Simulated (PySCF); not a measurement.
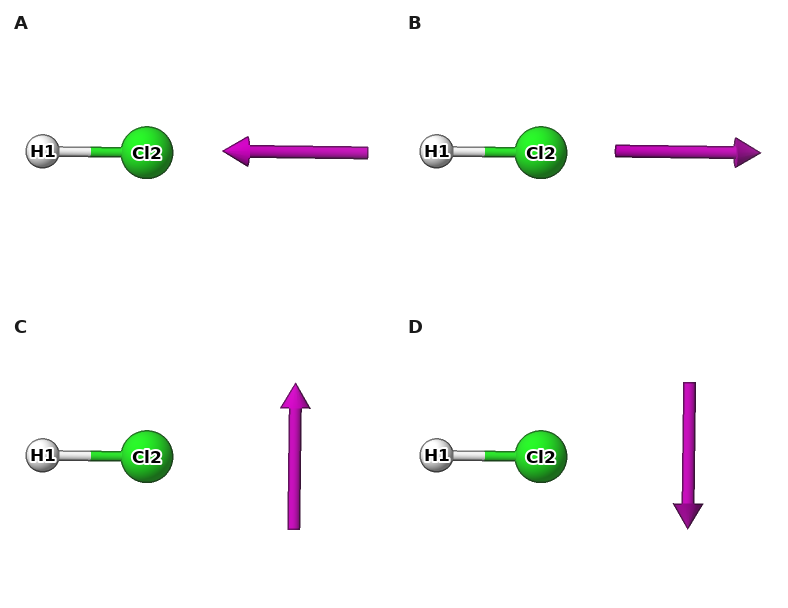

The same molecule four times, each with an arrow. The geometry was computed by an optimisation with PBE0-D3(BJ)/def2-SVP. No frequency run is at hand to confirm it as a minimum. Properties computed with B3LYP/pcJ-1, gas phase (PySCF 2.14.0).

### Which arrow points along the dipole moment, from the negative to the positive end?

A. The dipole moment is 1.42 D; it points from the side of Cl2 to the side of H1 (the outermost atoms at the two ends).

The B3LYP/pcJ-1 indirect spin-spin coupling run behind this (2 atoms in its input) needed 0.4 s of wall time on one thread (processor not recorded).
